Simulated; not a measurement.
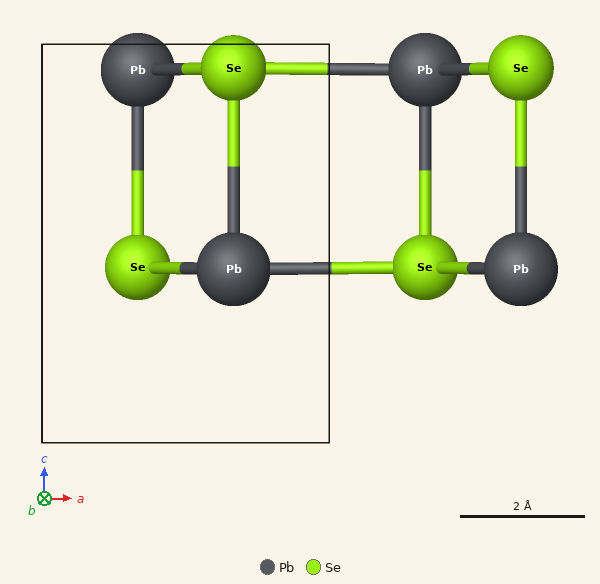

The structure as given in the input (ball-and-stick view of the cell of the calculation, repeated 2 × 1 × 1, along the b axis).

## Run report: PbSe, single-point calculation

- system: PbSe (P6₃mc, 4 atoms in the cell)
- method: DFT, PBE, plane waves, PAW, no spin polarisation

The structure was built on a prototype by a generator. The geometry comes from this level: r2SCAN (a point of a series of volumes). It belongs to a series of runs on one base structure; here: volume +12%.

Input:
```yaml
crystal:
  lattice:
    - [5.3733427389, 1.0e-10, 0.0]
    - [-2.6866713695, 4.6534513151, 0.0]
    - [0.0, 0.0, 6.4540368373]
  atoms:
    - { symbol: Pb, position: [0.3333333333, 0.6666666667, -0.0648967816] }
    - { symbol: Pb, position: [0.6666666667, 0.3333333333, 0.4351032184] }
    - { symbol: Se, position: [0.3333333333, 0.6666666667, 0.4398967816] }
    - { symbol: Se, position: [0.6666666667, 0.3333333333, 0.9398967816] }
kpoints:
  mp_grid: { grid: [3, 3, 2] }
hamiltonian:
  xc: pbe
scf:
  occupations: { method: fermi_dirac, width: 0.02 }
  n_extra_bands: 5
output:
  forces: true
  stress: true
  eigenvalues: true
basis:
  ecutwfc: 260
```

Hardware: 2 threads of Arm Neoverse V1, 24 GiB of memory available, shared host.

Launch command:
```bash
dft run input.yaml --threads 2 --pin off --max-ram 2764MiB --backend cpu --events-out ev --progress --plain --runs-dir out
```

Log:
```
Warning: basis.ecutwfc = 260 eV is below the records' recommended 420 eV, and the density's cutoff is lower with it unless basis.ecutrho_ratio is high enough to keep the records' density cutoff: compare with a run at a higher cutoff
scf.n_extra_bands = 5 over 30 filled bands (N_el = 60.0): the run solves 35 bands
Engine: dft, aarch64-unknown-linux-gnu
Pseudopotentials: kind: paw
Pseudopotential: Pb, paw, valence charge 14, recommended cutoff 420 eV (normal), Pb.paw
Pseudopotential: Se, paw, valence charge 16, recommended cutoff 420 eV (normal), Se.paw
Functional definition: PBE
  parameter kappa = 0.804
  parameter beta = 0.06672455060314922
  exchange = pbe_x(kappa = kappa, mu = beta*pi^2/3)
  correlation = pbe_c(beta = beta)
Crystal: 4 atoms, lattice volume = 161.381 Å³
Basis set: ecut = 260 eV, 1499 PW (Γ), exchange–correlation on 60×60×72 points (8 copies of the dense FFT grid, shifted against one another)
Bands: 35, of which v1, the nominal top of the filled ones, is band 30 counted from 1 (29 counted from 0)
Symmetry: 12 space group operations
Space group: P63mc (ITA 186), of the structure as read, at distance tolerance 5.4e-5 Å
k-points: 6 of 18
Non-local potential: Pb, projectors of the file, l = 0: 2, l = 1: 2, l = 2: 2, l = 3: 2
Non-local potential: Se, projectors of the file, l = 0: 2, l = 1: 2, l = 2: 3, l = 3: 1
PAW form: soft (Blöchl's): semilocal exchange-correlation on the pseudo side does not see the compensation charge
PAW one-centre angular grid: Pb, 590 points (default); XC on 64 Gauss nodes
PAW one-centre angular grid: Se, 590 points (default); XC on 64 Gauss nodes
Initial density: superposition of atomic densities (neutral atoms: chi_scale 0, normalization atom), corrected by the library's trained network
Initial wavefunctions: pseudopotential atomic-orbital guess
Functional: x = pbe(κ = 0.804, μ = 0.2195149727645171), c = pbe(β = 0.06672455060314922)
SCF iter   1: F=—  HF=-34751.313849 eV  |F-HF|=—  |Δ(HF+E_count)|=         —  Δρ=8.58e-3  dr2=7.58e-2  ethr=1.77e-3  ⟨swp⟩=7.5  Hψ=800  notcnv=0
preconditioner: auto → Resta (q_TF=auto, 2.314 Å⁻¹)  ε∞=2.8  [insulator: Δε(μ)=1.319 eV  Ē_g=13.640 eV  σ=0.020 eV  W_gap=1.00  n_scr=22 (ndim 8)  ℏωp=18.5 eV  f_vac=0.203  D(μ)=0.00/eV (n_scr^D=0)  ε∞_Penn≈2.8]
SCF iter   2: F=—  HF=-34751.254392 eV  |F-HF|=—  |Δ(HF+E_count)|=   5.95e-2  Δρ=3.94e-3  dr2=1.58e-2  ethr=1.26e-4  ⟨swp⟩=2.0  Hψ=463  notcnv=0  defer=5
SCF iter   3: F=—  HF=-34751.249127 eV  |F-HF|=—  |Δ(HF+E_count)|=   5.26e-3  Δρ=1.03e-3  dr2=9.09e-4  ethr=2.63e-5  ⟨swp⟩=2.2  Hψ=411  notcnv=0  defer=5
SCF iter   4: F=—  HF=-34751.249073 eV  |F-HF|=—  |Δ(HF+E_count)|=   5.49e-5  Δρ=3.08e-4  dr2=1.39e-4  ethr=1.52e-6  ⟨swp⟩=2.0  Hψ=253  notcnv=0  defer=5
SCF iter   5: F=—  HF=-34751.249071 eV  |F-HF|=—  |Δ(HF+E_count)|=   1.54e-6  Δρ=4.40e-5  dr2=3.91e-6  ethr=2.31e-7  ⟨swp⟩=2.0  Hψ=265  notcnv=0  defer=5
SCF iter   6: F=—  HF=-34751.249076 eV  |F-HF|=—  |Δ(HF+E_count)|=   4.99e-6  Δρ=8.44e-6  dr2=1.36e-7  ethr=6.52e-9  ⟨swp⟩=2.0  Hψ=326  notcnv=0  defer=5
SCF iter   7: F=-34751.249076 eV  HF=-34751.249076 eV  |F-HF|=5.26e-8  |Δ(HF+E_count)|=   3.00e-7  Δρ=2.37e-6  dr2=1.56e-8  ethr=1.67e-10  ⟨swp⟩=8.0  Hψ=786  notcnv=0
SCF 1 converged in 7 iterations: F = -34751.249076 eV  dr2 = 1.56e-8
  greatest PAW one-centre occupation: 0.999 electrons in one spin orbital (limit 2), on the Se atom at site 2 (counted from 0), in its partial waves of l = 2
```

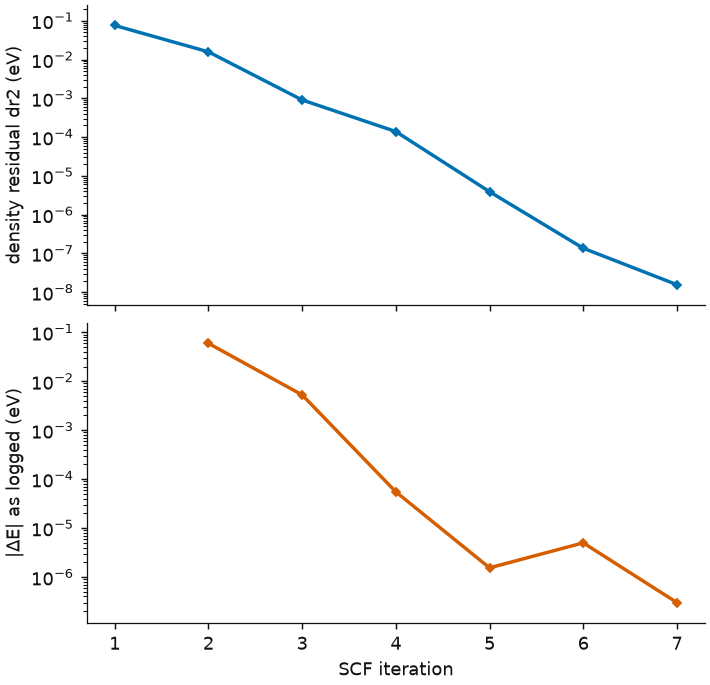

Convergence of the self-consistent field: density residual dr2 and size of the energy change against the SCF iteration. The residual falls at every step.

```
SCF converged after 7 iterations
Free energy (F): -34751.249076 eV
Harris-Foulkes:  -34751.249076 eV  (|F-HF|=5.26e-8)
Internal energy: -34751.249076 eV  (E = F + TS)
E sigma→0 (E₀):  -34751.249076 eV
Fermi energy:    5.466776 eV
--- Per-component energies (eV) ---
  E_band       = -1086.953183
  E_kinetic    = 814.049762
  E_local      = -8674.038622  (includes V_loc(G=0)·N_el)
  E_nonlocal   = -485.815600
  E_hartree    = 3984.651706
  E_xc         = -650.374929
  E_vxc        = -460.821807  (∫ρ·V_xc dr)
  E_paw        = -24638.387159  (= ΣΔE_a)
  E_vpaw       = -249.614081  (= ΣTr[D̂ρ^β])
  E_aug_tail   = -0.015555  (compensation charges beyond the density's cutoff)
  E_ewald      = -5101.318678
  E_smearing   = -0.000000  (= −TS)
  E_closure    = -0.000000  (closes the sum)
  Σ components = -34751.249076   (vs F -34751.249076, Δ=0.00e0)
--- Forces (eV/Å), atoms counted from 1 ---
  atom   1  Pb    -0.00000000     0.00000000    -0.03733067
  atom   2  Pb     0.00000000    -0.00000000    -0.03733067
  atom   3  Se    -0.00000000     0.00000000     0.03732581
  atom   4  Se    -0.00000000    -0.00000000     0.03732581
  max |Σ_I F_I| component: 9.72e-6 eV/Å
--- Stress (GPa, compression-positive) ---
       -3.210398      -0.000000      -0.000000
        0.000000      -3.210398       0.000000
       -0.000000       0.000000      -0.107722
  P = ⅓ Tr σ = -2.1762 GPa (-21.762 kbar)
--- Band table (eV; the first three rows and the last of 6) ---
  k-point 0: bands = ["-42.3409", "-42.3409", "-42.3346", "-42.3346", "-42.3180", "-42.3179", "-42.3179", "-42.3170", "-42.3150", "-42.3150", "-12.0585", "-12.0118", "-12.0118", "-12.0115", "-11.9934", "-11.9934", "-11.9898", "-11.9898", "-11.9865", "-11.9865", "-7.4611", "-6.5856", "-2.3476", "-1.6992", "1.2680", "2.5255", "2.5255", "3.5736", "3.5736", "3.5979", "6.8159", "6.8159", "8.0321", "8.0321", "9.2813"]
  k-point 1: bands = ["-42.3444", "-42.3444", "-42.3444", "-42.3444", "-42.3247", "-42.3247", "-42.3247", "-42.3247", "-42.3159", "-42.3159", "-12.0278", "-12.0278", "-12.0156", "-12.0156", "-12.0156", "-12.0156", "-11.9947", "-11.9947", "-11.9947", "-11.9947", "-7.0567", "-7.0567", "-2.3427", "-2.3427", "3.0301", "3.0301", "3.0301", "3.0301", "3.8344", "3.8344", "7.1546", "7.1546", "7.1546", "7.1546", "7.1647"]
  k-point 2: bands = ["-42.3486", "-42.3451", "-42.3430", "-42.3429", "-42.3286", "-42.3229", "-42.3226", "-42.3225", "-42.3188", "-42.3183", "-12.0514", "-12.0274", "-12.0195", "-12.0191", "-12.0087", "-12.0015", "-12.0001", "-11.9982", "-11.9932", "-11.9932", "-7.1595", "-6.6056", "-2.8327", "-2.3891", "1.6999", "2.0953", "3.0251", "3.0950", "3.3181", "4.2170", "6.8568", "7.9156", "8.1142", "9.0295", "9.1331"]
  k-point 5: bands = ["-42.3438", "-42.3438", "-42.3435", "-42.3435", "-42.3228", "-42.3228", "-42.3221", "-42.3221", "-42.3121", "-42.3121", "-12.0187", "-12.0187", "-12.0099", "-12.0099", "-12.0060", "-12.0060", "-12.0049", "-12.0049", "-11.9917", "-11.9917", "-6.7698", "-6.7698", "-3.2136", "-3.2136", "2.1323", "2.1323", "4.0141", "4.0141", "4.8353", "4.8353", "6.0982", "6.0982", "7.2353", "7.2353", "9.0576"]
```

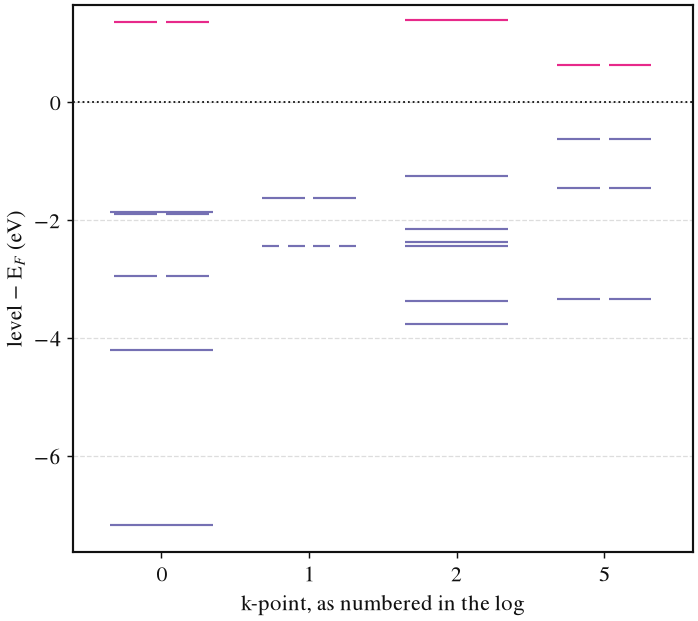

Kohn–Sham levels near the Fermi level (dotted) at the few k-points that the log prints; levels within 0.02 eV of each other stand side by side. Among these points the highest filled and lowest empty levels are 1.26 eV apart, which is the gap on the mesh.

Key numbers:

| quantity | value |
| --- | --- |
| outcome | converged |
| space group (tolerance 0.01 Å) | P6₃mc (186) |
| electrons treated | 60 |
| free energy | −34751.2491 eV |
| Fermi energy | 5.467 eV |
| gap on the k-point mesh | 1.26 eV |
| pressure | −2.18 GPa |
| largest force (length of the vector) | 0.037 eV/Å |
| wall time | 0.99 s (CPU time 1.8 s) |
| peak memory | 0.3 GiB |

Remarks:

The program warns: the cutoff is below the recommended one. Spin–orbit coupling is left out, which matters for Pb.
